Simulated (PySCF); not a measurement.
**NMR shielding calculation, with input and output: C₅H₅ClO**

System: C₅H₅ClO, SMILES ClC1=CCC=CO1.
Method: GIAO HF/pcSseg-1 NMR shielding, non-relativistic, IEF-PCM cyclohexane (PySCF 2.14.0).

The geometry comes from this level: GFN2-xTB. It belongs to a series of runs on one base structure; here: solvent cyclohexane; HF/pcSseg-1; grid level 3; conv 1e-06. Figures and captions count atoms from 1; the log counts them from 0 in places.

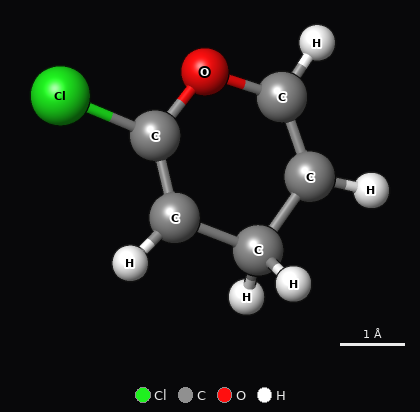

**Figure 1.** The input geometry (ball-and-stick view, seen at a tilt). Bond lengths as drawn: C–C 1.32 to 1.51 Å, C–Cl 1.72 Å, C–H 1.08 to 1.10 Å and C–O 1.36 to 1.37 Å.

## Input file
```
{"job": {"kind": "nmr", "xc": "HF", "basis": "pcSseg-1", "solvent": "cyclohexane", "pop": false, "scf": {"conv": 1e-06}, "grid": 3}, "charge": 0, "multiplicity": 1}
Cl     2.964819     1.184155    -0.012074
C      1.342051     0.607264    -0.000261
C      1.030266    -0.674061    -0.118451
C     -0.400771    -1.141225    -0.103198
C     -1.311485     0.041710     0.061721
C     -0.856853     1.278347     0.168900
O      0.466225     1.636013     0.144235
H      1.807799    -1.410354    -0.227936
H     -0.554183    -1.856645     0.714674
H     -0.632761    -1.673424    -1.034447
H     -2.372588    -0.141976     0.092342
H     -1.481322     2.149511     0.288468
```

The first line tells a small driver script what to run in PySCF; the rest is the geometry in Å.

Run as:
```bash
OMP_NUM_THREADS=1 python <driver script> task.json out
```

## What the program printed
```
final grid: 152592 points
cycle   1  E = -726.3678907850  dE =  2.048e+00  |g| = 6.385e-01  |ddm| = 3.252e+00
cycle   2  E = -726.4643681937  dE = -9.648e-02  |g| = 3.248e-01  |ddm| = 7.221e-01
cycle   3  E = -726.4870885773  dE = -2.272e-02  |g| = 7.274e-02  |ddm| = 3.056e-01
cycle   4  E = -726.4891273409  dE = -2.039e-03  |g| = 1.802e-02  |ddm| = 1.196e-01
cycle   5  E = -726.4892467513  dE = -1.194e-04  |g| = 5.625e-03  |ddm| = 2.877e-02
cycle   6  E = -726.4892674735  dE = -2.072e-05  |g| = 2.370e-03  |ddm| = 1.371e-02
cycle   7  E = -726.4892707935  dE = -3.320e-06  |g| = 6.465e-04  |ddm| = 6.603e-03
cycle   8  E = -726.4892710729  dE = -2.794e-07  |g| = 3.398e-04  |ddm| = 1.529e-03
converged SCF energy = -726.4892710729

GIAO shielding tensors (ppm)
atom      isotropic    diamagn.    paramagn.     s11        s22        s33       span
  0 Cl     768.261    1144.640    -376.379    573.939    656.670   1074.173    500.235
  1 C       43.154     244.762    -201.608    -67.409     92.626    104.245    171.655
  2 C       86.760     256.332    -169.572    -10.766    111.733    159.313    170.079
  3 C      172.264     240.196     -67.932    160.789    172.629    183.374     22.585
  4 C       85.337     257.516    -172.179    -25.326    108.452    172.885    198.211
  5 C       45.815     247.388    -201.573    -68.491     88.823    117.115    185.606
  6 O      203.771     396.999    -193.229    114.510    192.296    304.506    189.996
  7 H       26.920      30.502      -3.583     23.094     27.133     30.532      7.438
  8 H       29.321      28.706       0.615     25.012     26.814     36.136     11.124
  9 H       29.317      28.696       0.621     25.012     26.804     36.135     11.123
 10 H       27.031      30.464      -3.433     24.649     27.534     28.912      4.263
 11 H       25.619      28.923      -3.304     22.293     26.439     28.125      5.832
```

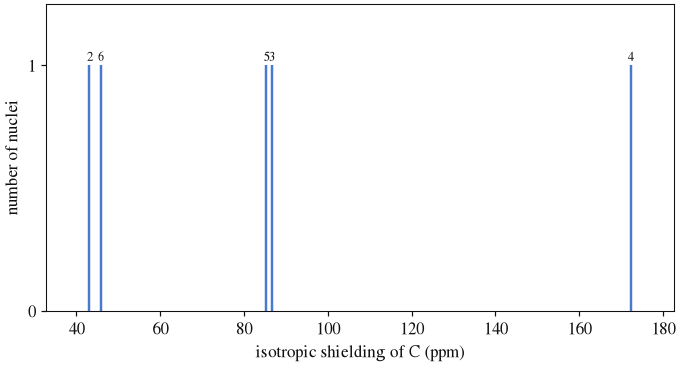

**Figure 2.** Isotropic shieldings of the carbon nuclei in this fixed geometry, labelled by atom number; shielding grows to the right, so chemical shift grows to the left. The least shielded is C2 (43.2 ppm), the most shielded C4 (172.3 ppm).

## Results in brief

| quantity | value |
| --- | --- |
| outcome | converged |
| total energy | −726.489271 hartree |
| HOMO | −9.01 eV |
| LUMO | 3.93 eV |
| dipole moment | 3.00 D |
| isotropic shielding, Cl | 768.3 ppm |
| isotropic shielding, C | 43.2 to 172.3 ppm |
| isotropic shielding, O | 203.8 ppm |
| isotropic shielding, H | 25.6 to 29.3 ppm |
| hardware | 1 CPU thread, shared host |
| wall time | 6.4 s |
| peak memory | 0.74 GiB |

## Notes

Settings chosen away from the usual ones: solvent cyclohexane; HF/pcSseg-1; grid level 3; conv 1e-06.

Hardware: one thread of Arm Neoverse V2. The machine was shared with other jobs.
